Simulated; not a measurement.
# HfO2 (model cell, started as fluorite), mode at q = (0, -0.5, -0.5) of 230.1i cm⁻¹, pattern of space group no. 137: energy from the parent against largest atomic shift, fitted and tested on a withheld row

System: HfO2 (model cell, started as fluorite), mode at q = (0, -0.5, -0.5) of 230.1i cm⁻¹, pattern of space group no. 137, 2 Hf and 4 O in the cell. Cell as run: a = 3.605, b = 3.605, c = 5.098 Å, angles 90.0, 90.0, 90.0°, 6 atoms. From the study “What HfO2 (model cell, started as fluorite) distorts into”.

Method: DFT PBE, scalar-relativistic, plane waves, PAW; PAW set soft_1. Settings shared by all rows: cutoff 420 eV. Each path keeps the symmetry of its pattern, so a lower phase may lie along a pattern not tried. Spin-orbit coupling is left out, which can matter for the heavy elements here. The starting cell was built on a prototype and not taken from a measurement, so the phase need not exist.

Results; the value marked ? is withheld:

| largest atomic shift (Å) | energy from the parent (meV/atom) |
| --- | --- |
| 0 | 0.00 |
| 0.04 | ? |
| 0.08 | -6.12 |
| 0.14 | -15.72 |
| 0.22 | -25.39 |
| 0.32 | -13.75 |
| 0.45 | 71.79 |

What energy from the parent should the row at largest atomic shift = 0.04 Å hold? Fit a suitable law to the other rows.

**Law.** Measured from the parent, where it is zero, the energy is expanded in even powers of the amplitude, as for a mode whose two signs are alike. In symbols, E = c2 u² + c4 u⁴ + c6 u⁶, with energy from the parent in meV/atom.

**Fit.** Least squares on 5 rows gives c2 = -970.12, c4 = 9839.84 and c6 = -16289.4.

| largest atomic shift (Å) | computed | fit | computed − fit |
| --- | --- | --- | --- |
| 0.08 | -6.12 | -5.810 | -0.310 |
| 0.14 | -15.72 | -15.357 | -0.363 |
| 0.22 | -25.39 | -25.750 | 0.360 |
| 0.32 | -13.75 | -13.653 | -0.097 |
| 0.45 | 71.79 | 71.782 | 0.008 |

The quadratic term is negative, so the parent is unstable along this mode; the fit's minimum lies at u = 0.24 Å, 26.3 meV/atom down.

**Prediction.** At largest atomic shift = 0.04 Å the law predicts -1.527 meV/atom. The computed value is -1.63 meV/atom, 0.103 below the prediction. The row lies between zero, where the law vanishes, and the first fitted row, so this is an interpolation. The miss is smaller than the rms residual of the fit, 0.271.

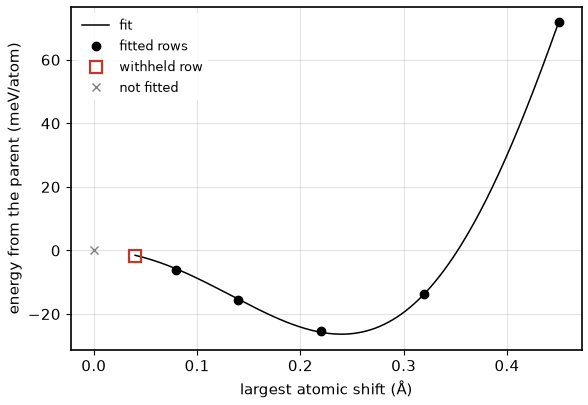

The rows, the fitted law and the withheld row.

Wall times in the study that this comes from, which may hold more runs than are used here (PBE, HfO2, cutoff 420 eV), all on 4 threads of Arm Neoverse V1, shared host:

| run | atoms | k-mesh | q-mesh | runs | wall time |
| --- | --- | --- | --- | --- | --- |
| SCF | 3 | 6×6×6 | – | 1 | 0.98 s |
| cell relaxation | 3 | 8×8×8 | – | 2 | 1.2 to 3 s each |
| DFPT phonons | 3 | 8×8×8 | – | 1 | 13 s |
| DFPT phonons | 3 | 8×8×8 | 4×4×4 | 1 | 2.3 min |
| SCF | 6 | 6×6×6 | – | 7 | 2.6 to 2.8 s each |

[Hosts, paths, dates, database ids (printed as entryN), source tags and the programs' standing remarks are cut or masked in the printed files.]
